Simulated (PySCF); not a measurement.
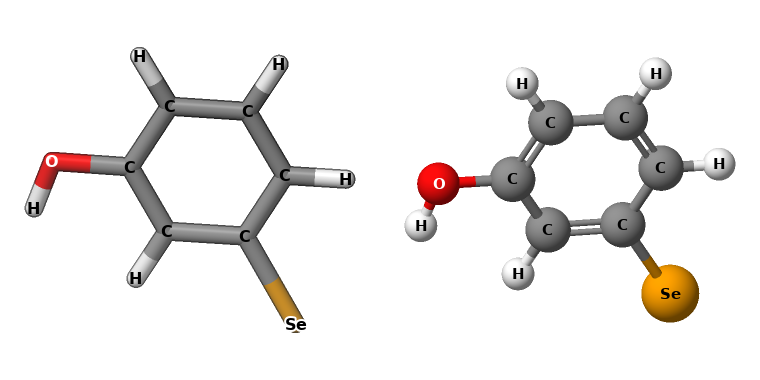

Both panels show the same species.

The species has charge −1 and is a spin singlet. The computed structure is the end point of a GFN2-xTB optimisation. No frequency run is at hand to confirm it as a minimum.

**What is the molecular formula?**

C6H5OSe(-), 13 atoms: 6 carbon, 5 hydrogen, 1 oxygen and 1 selenium.

**Describe its rings.**

Independent rings (smallest set): 1 of 6 members, 1 of them aromatic.

**How many bonds of each kind are drawn?**

6 C–C, 4 C–H, 1 C–O, 1 C–Se, 1 O–H.

The TDDFT CAM-B3LYP/def2-SVPD run behind this (13 atoms in its input) took 2.1 min on one thread of Intel Xeon at 2.5 GHz, with a peak memory of 1 GiB. The host was shared, so the time is rough.
